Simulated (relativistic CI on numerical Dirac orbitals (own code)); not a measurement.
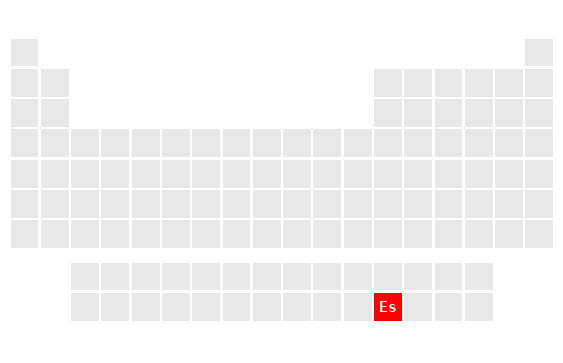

**Figure 1.** The place of einsteinium in the periodic table.

# Run report: Es⁺, relativistic CI calculation

Es⁺. Level asked for: Dirac-Coulomb-Breit CI, KLI orbitals optimised for each configuration, model QED (radiative potential, 1s self-energy scaled to tabulated hydrogen-like ionisation energies), numerical settings as typed (relativistic CI on numerical Dirac orbitals, in-house).

The input:
```
atom Es  Z=99  charge=1  electrons=98
nucleus A=252  rms_radius_fm=5.8505
hamiltonian dirac-coulomb  breit=on  qed=on  c_scale=1
orbitals kli  potential=per-configuration
slater_scale 1
correlation none
mixing on
grid step=0.0125 r_max=161.8
scf mixing=0.4 start=green max_iterations=87 tolerance=1e-14 node_fill=0.05
configurations
  [Rn] 5f11 7s
  [Rn] 5f10 7s2
  [Rn] 5f12
end
```

Hardware: 1 CPU thread, shared host.

The run was one of a batch that the task file lists, launched with:
```bash
python <driver script> task.json out
```

The program writes its results to a structured record and prints no log; tables and figures of this report are taken from that record.

What the run reported:

- outcome: not converged
- CPU time: 0.86 s

Diagnosis:

The input is odd on purpose: tolerance. The run did not meet its convergence test, so its last values are not results. Caveats: SCF of 1s2 2s2 2p6 3s2 3p6 3d10 4s2 4p6 4d10 4f14 5s2 5p6 5d10 5f11 6s2 6p6 7s did not converge.
